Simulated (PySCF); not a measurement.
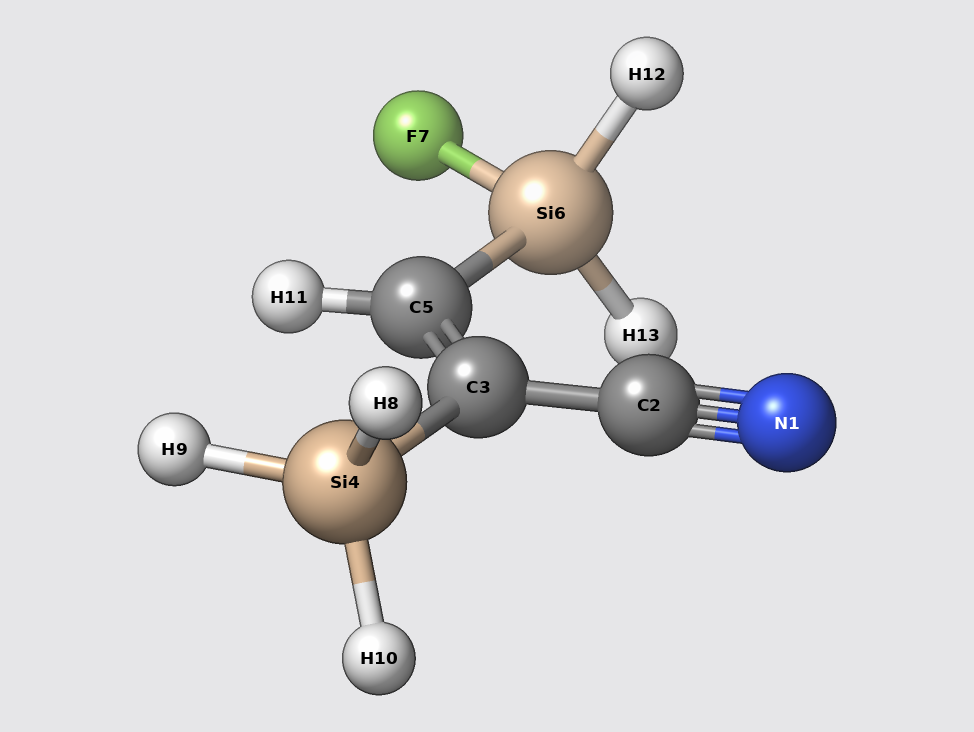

The geometry was computed by an optimisation with GFN2-xTB. No frequency run is at hand to confirm it as a minimum. Method: B3LYP/pcJ-1 indirect spin-spin coupling, non-relativistic, gas phase (PySCF 2.14.0). Isotopes: 13C, 19F, 1H, 15N, 29Si.

Give the spin–spin coupling constants of these pairs, with the number of bonds between them: N1/C2, C3/Si4, Si4/H10, Si4/H8, Si6/H12, Si6/F7, N1/C3, C2/Si4, F7/H13, N1/C5, N1/Si4, C2/Si6, C3/F7, F7/H11.

```
    pair  bonds apart  J (Hz)
  N1, C2            1   −21.4
 C3, Si4            1   −58.3
Si4, H10            1  −227.9
 Si4, H8            1  −227.8
Si6, H12            1  −262.2
 Si6, F7            1   363.0
  N1, C3            2     4.7
 C2, Si4            2    −6.3
 F7, H13            2    46.5
  N1, C5            3    −1.8
 N1, Si4            3     0.7
 C2, Si6            3    −9.4
  C3, F7            3     5.5
 F7, H11            3     0.9
```

Density functionals are unreliable for couplings to fluorine, so those rows may be far off.

The geometry is semi-empirical. Around Si such bond lengths and angles can be off by a tenth of an ångström or more and by several degrees, and values that hang on the shape move with them.

Cost: the B3LYP/pcJ-1 indirect spin-spin coupling run behind this (13 atoms in its input) needed 87 s (wall time) on one thread of Arm Neoverse V2, with a peak memory of 1 GiB. The host was shared with other jobs.
